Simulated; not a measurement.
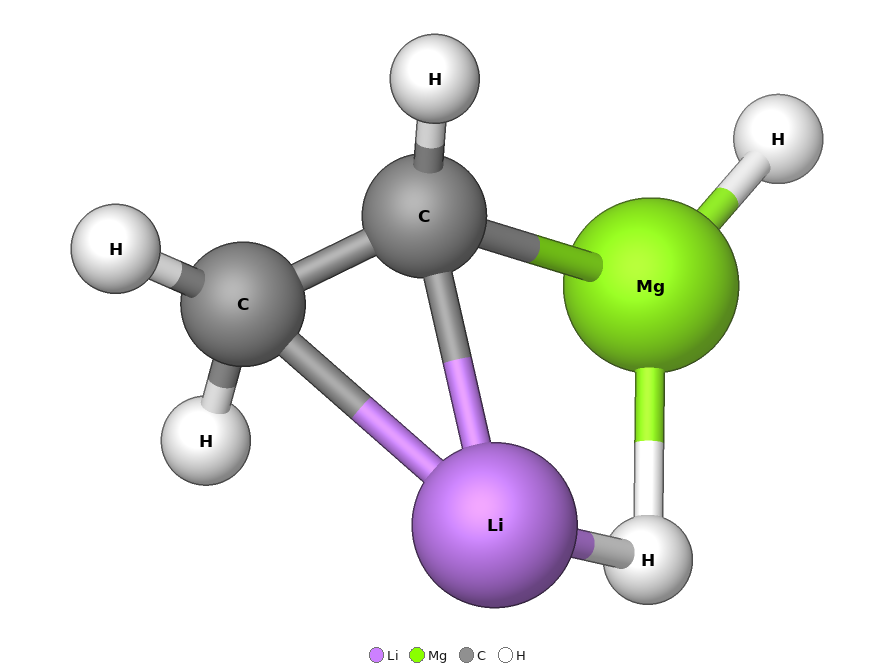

Computed geometry: PBE0-D4/def2-TZVP optimisation. No frequency run is at hand to confirm it as a minimum. Properties computed with RKS r2SCAN-D4/def2-TZVPP.

**What is the dispersion correction?**

−3.4 kJ/mol.

The r2SCAN-D4/def2-TZVPP run behind this (9 atoms in its input) took 4.1 s of wall time on 2 threads of Arm Neoverse V1. The host was shared, and the program was a development build.
